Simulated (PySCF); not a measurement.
**Run report: C$_{14}$H$_{12}$O$_{2}$, single-point calculation**

- system: C$_{14}$H$_{12}$O$_{2}$, SMILES C=Cc1ccc2cc(OC(C)=O)ccc2c1
- method: OLYP/6-31G* single-point energy, gas phase (PySCF 2.14.0)

The geometry comes from this level: GFN1-xTB.

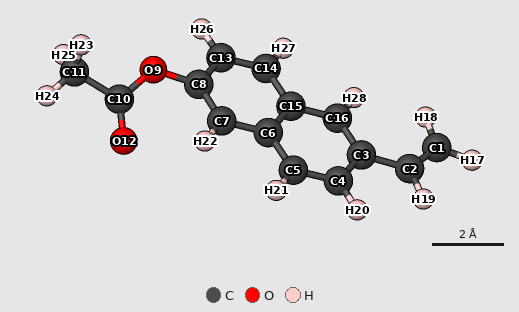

*The structure (ball-and-stick view, seen at a tilt; atoms are numbered from 1 in the order of the input).*

The input
```
{"job": {"xc": "OLYP", "basis": "6-31G*", "kind": "sp"}, "charge": 0, "multiplicity": 1}
C      5.223161     0.669452    -0.674215
C      4.500847    -0.285966    -0.093356
C      3.045585    -0.307673     0.050189
C      2.452820    -1.397383     0.738312
C      1.098790    -1.482071     0.905003
C      0.242094    -0.479135     0.391609
C     -1.160744    -0.547682     0.548296
C     -1.947787     0.445836     0.025214
O     -3.330903     0.479959     0.151963
C     -4.100898    -0.621141     0.183230
C     -5.551899    -0.229936     0.312404
O     -3.701904    -1.748659     0.109995
C     -1.384588     1.547207    -0.653921
C     -0.029156     1.629844    -0.811957
C      0.822293     0.620197    -0.298840
C      2.222613     0.680134    -0.455072
H      6.300520     0.598511    -0.735341
H      4.790083     1.559143    -1.111677
H      5.012029    -1.149236     0.326908
H      3.095974    -2.175330     1.136532
H      0.662057    -2.323716     1.431861
H     -1.592254    -1.385659     1.078636
H     -5.688226     0.345139     1.226750
H     -6.171725    -1.122476     0.336266
H     -5.831529     0.397406    -0.532366
H     -2.047676     2.311276    -1.041109
H      0.410138     2.472329    -1.335236
H      2.639384     1.526988    -0.989990
```

The first line tells a small driver script what to run in PySCF; the rest is the geometry in Å.

Machine: 1 CPU thread, shared host.

Launched with:
```bash
OMP_NUM_THREADS=1 python <driver script> task.json out
```

What the program printed
```
coarse grid: 24816 points
cycle   1  E = -690.8374126266  dE =  2.543e+00  |g| = 1.101e+00  |ddm| = 5.795e+00
cycle   2  E = -689.9441765507  dE =  8.932e-01  |g| = 2.297e+00  |ddm| = 3.216e+00
cycle   3  E = -691.0038266899  dE = -1.060e+00  |g| = 6.911e-01  |ddm| = 2.546e+00
cycle   4  E = -691.1081568594  dE = -1.043e-01  |g| = 1.580e-01  |ddm| = 7.280e-01
cycle   5  E = -691.1109348796  dE = -2.778e-03  |g| = 1.005e-01  |ddm| = 2.105e-01
cycle   6  E = -691.1130631540  dE = -2.128e-03  |g| = 3.191e-02  |ddm| = 1.207e-01
cycle   7  E = -691.1133402904  dE = -2.771e-04  |g| = 1.089e-02  |ddm| = 4.648e-02
cycle   8  E = -691.1133700747  dE = -2.978e-05  |g| = 3.292e-03  |ddm| = 1.348e-02
cycle   9  E = -691.1133726711  dE = -2.596e-06  |g| = 1.213e-03  |ddm| = 4.719e-03
final grid: 243792 points
cycle  10  E = -690.9112235731  dE = -2.633e-05  |g| = 2.854e-02  |ddm| = 7.572e-02
cycle  11  E = -690.9106962958  dE =  5.273e-04  |g| = 5.865e-02  |ddm| = 7.168e-02
cycle  12  E = -690.9113762714  dE = -6.800e-04  |g| = 9.441e-03  |ddm| = 4.952e-02
cycle  13  E = -690.9113941610  dE = -1.789e-05  |g| = 2.164e-03  |ddm| = 8.664e-03
cycle  14  E = -690.9113950994  dE = -9.385e-07  |g| = 5.465e-04  |ddm| = 2.384e-03
cycle  15  E = -690.9113951555  dE = -5.603e-08  |g| = 2.609e-04  |ddm| = 7.579e-04
cycle  16  E = -690.9113951759  dE = -2.037e-08  |g| = 5.365e-05  |ddm| = 3.653e-04
cycle  17  E = -690.9113951765  dE = -6.949e-10  |g| = 2.541e-05  |ddm| = 8.350e-05
```

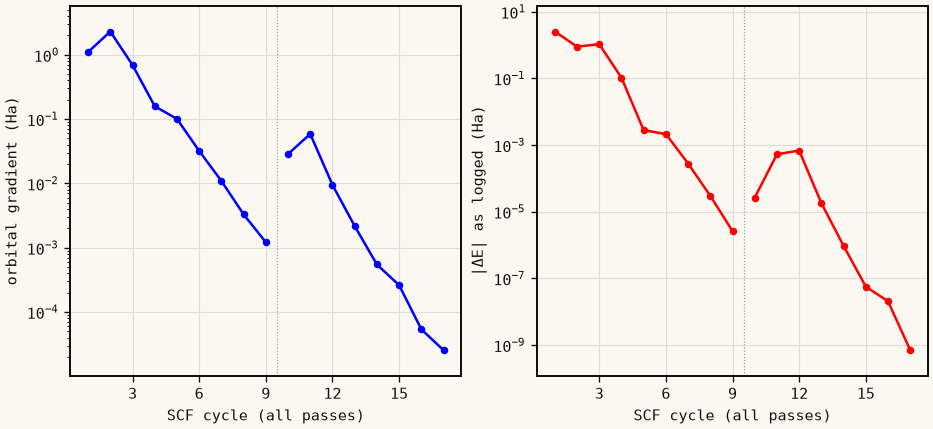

*Convergence of the self-consistent field: orbital gradient and size of the energy change against the SCF cycle. The dotted line marks the change from a coarse to the final integration grid.*

The first 9 cycles use a coarse grid, the final grid takes over at cycle 10, and the field converges after 17 cycles in all.

```
converged SCF energy = -690.9113951765
```

Results in brief

- outcome: converged
- total energy: −690.911395 hartree
- HOMO: −4.80 eV
- LUMO: −1.81 eV
- dipole moment: 1.62 D
- wall time: 86 s
- peak memory: 0.69 GiB

Hardware used: one thread of Arm Neoverse V1. The machine was shared with other jobs.
